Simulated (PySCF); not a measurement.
## Electronic structure of C5H12N2O (SMILES CC(=O)C(CN)CN) in real space

Input

```
{"job": {"kind": "nmr", "xc": "PBE0", "basis": "pcSseg-1"}, "charge": 0, "multiplicity": 1}
C     -2.467471    -0.984491     0.092015
C     -1.051916    -1.188558    -0.393576
O     -0.766827    -2.058816    -1.179089
C     -0.031018    -0.204473     0.137576
C     -0.310105     1.197012    -0.480787
N      0.500120     2.268601     0.040544
C      1.390470    -0.680474    -0.185672
N      2.381519     0.107861     0.537097
H     -2.502118    -0.498490     1.062122
H     -2.979218    -1.942974     0.131351
H     -2.991717    -0.362250    -0.632377
H     -0.147553    -0.124359     1.224875
H     -1.358656     1.460689    -0.317733
H     -0.134341     1.137570    -1.558345
H      0.318389     2.399161     1.030558
H      1.482961     2.028529    -0.054363
H      1.454171    -1.758595     0.031805
H      1.572367    -0.552577    -1.255448
H      3.314655    -0.148360     0.233516
H      2.321141    -0.084328     1.532895
```

Run with:

```sh
OMP_NUM_THREADS=1 python probes_run.py task.json out
```

Geometry: GFN2-xTB.

These are results of PBE0/pcSseg-1, SCF density, gas phase, non-relativistic in PySCF 2.14.0, not measurements.

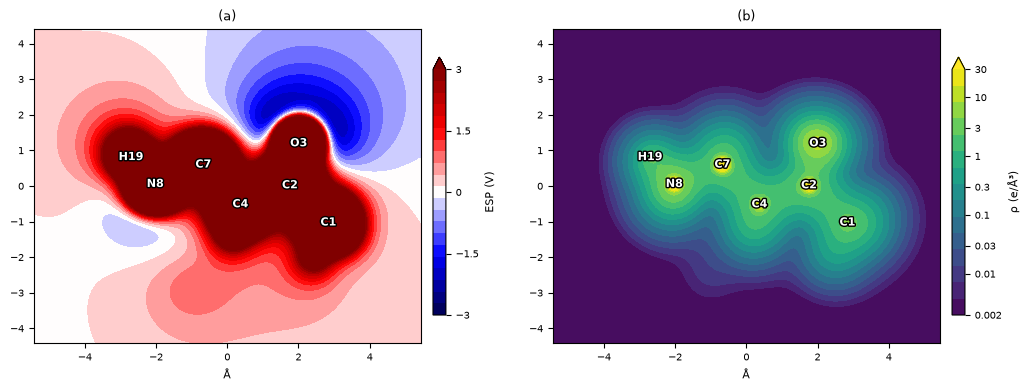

Figure 1. (a) molecular electrostatic potential; (b) total electron density on the plane of atoms C7, N8 and H19.

Q: Interpret the plot.

A: The plane passes through C, O, N and H nuclei.
C–O (1.21 Å): ρ at the midpoint is about 3.3 e/Å³.
C–N (1.46 Å): ρ at the midpoint is about 1.9 e/Å³.
C–C (1.51 Å): ρ is about 1.7 e/Å³ halfway.
N–H (1.01 Å): ρ is about 2.8 e/Å³ halfway.
C–C (1.53 Å): ρ at the midpoint is about 1.6 e/Å³.
In this plane, outside the dense part of the molecule, the potential is most negative (−2.1 V) near O3.

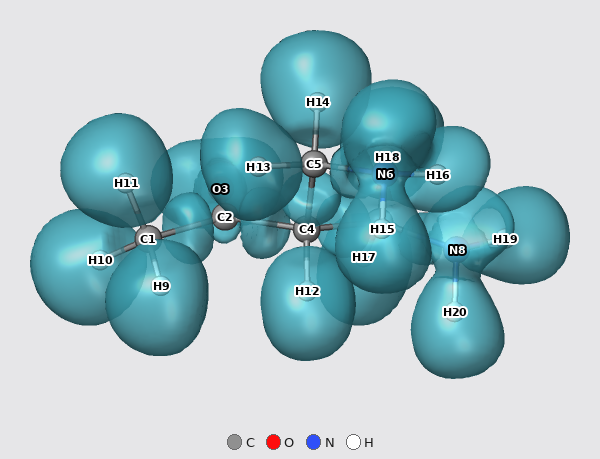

Figure 2. Isosurface of the ELF at 0.75 (cyan), seen from one side. Only the valence region is drawn (cores and ρ < 0.01 e/Å³ removed).

Q: What do the ELF domains correspond to?

A: The surface consists of four regions between bonded C–C atoms (shared pairs), eight regions around hydrogen nuclei, one region on O in which the atom's valence shell and bonds are merged and two joined regions spread over several atoms (H, N), in which their bonds and any lone pairs are merged.


C–O (1.21 Å): the ELF peaks at about 0.85 between the atoms; a short, multiple covalent bond. C–N (1.44 Å): the ELF peaks at about 0.95 between the atoms; a shared electron pair.

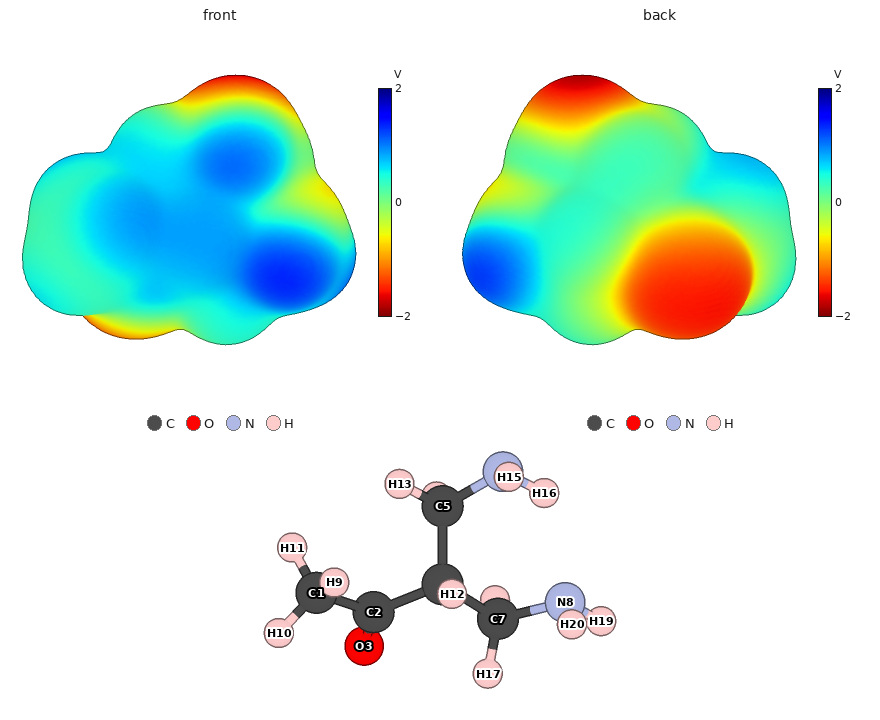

Figure 3. The molecular electrostatic potential painted on the density surface at 0.001 e/bohr³, seen from the front and from behind; red is negative and blue positive. The bare structure is drawn below in the same view.

Q: Where is the surface potential most negative and most positive?

A: The most negative region (about −1.7 V) lies over N6, the most positive (about +1.3 V) over H20. N6 is a likely acceptor of a hydrogen bond.

Q: What dipole moment does the calculation give?

A: Its dipole moment is 2.78 D.

Timing: the PBE0/pcSseg-1 NMR shielding run behind this (20 atoms in its input) needed 41 s of wall time on one thread of Arm Neoverse V2, with a peak memory of 0.88 GiB. The host was shared with other jobs, which can slow a run.
